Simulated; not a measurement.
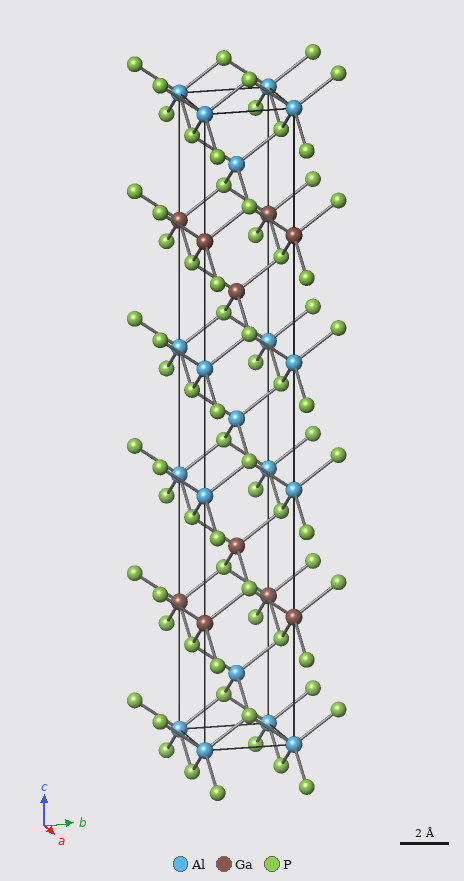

Structure drawing (ball-and-stick), viewed slightly off an axis. Thin lines show the conventional unit cell, with boundary atoms drawn in all their periodic places. A few atoms beyond the faces are included.

Al$_{3}$Ga$_{2}$P$_{5}$, space group I-4m2 (No. 119), a = 3.894 Å, b = 3.894 Å, c = 27.532 Å, α = 90.00°, β = 90.00°, γ = 90.00°. Its origin is a structure type filled with these elements by a generator (whether the compound takes this form wasn't checked). Earlier steps of the study, as a rule a relaxation of our own, may have changed the cell and positions, so they can lie some per cent off the listed ones. The program was used for an electronic-structure calculation on it.

This one geometry was computed with an electronic-structure code (DFT, plane waves, PAW) at three levels of theory: PBE, r2SCAN and PBEsol.

Which level gives the highest pressure at this volume, and what does that say about its equilibrium volume?

Answer. Highest: PBE (0.0 GPa), which points to the largest equilibrium volume. Lowest, with the smallest volume: r2SCAN (-1.8 GPa) and PBEsol (-2.2 GPa). Levels within 0.5 GPa of each other can't be told apart.

How does the band gap change with the level of theory?

Answer. PBEsol: a gap of 1.46 eV, indirect; PBE: a gap of 1.60 eV, indirect; r2SCAN: a gap of 1.90 eV, indirect.

Collect the results in a table.

Answer.
| level | cutoff (eV) | k-mesh of the run's cell | gap (eV) | pressure (GPa) |
| --- | --- | --- | --- | --- |
| PBE | 420 | 10×10×10 | 1.60 | 0.0 |
| r2SCAN | 500 | 10×10×10 | 1.90 | -1.8 |
| PBEsol | 420 | 10×10×10 | 1.46 | -2.2 |

Gaps are taken on the k-mesh, the band path or extra points of each run.

Wall time of the runs with 10 atoms in the input: PBE single point, 2.5 min; PBEsol single point, 3 min; r2SCAN single point, 3.9 min. They ran on 4 threads of Intel Xeon Platinum 8375C (Ice Lake). Launch command: `dft run input.yaml --threads 4 --pin off --max-ram 8192MiB --backend cpu --events-out ev --progress --plain --runs-dir out`. The times give a sense of scale, and aren't a controlled comparison. The hosts were shared, and the program was a development build.
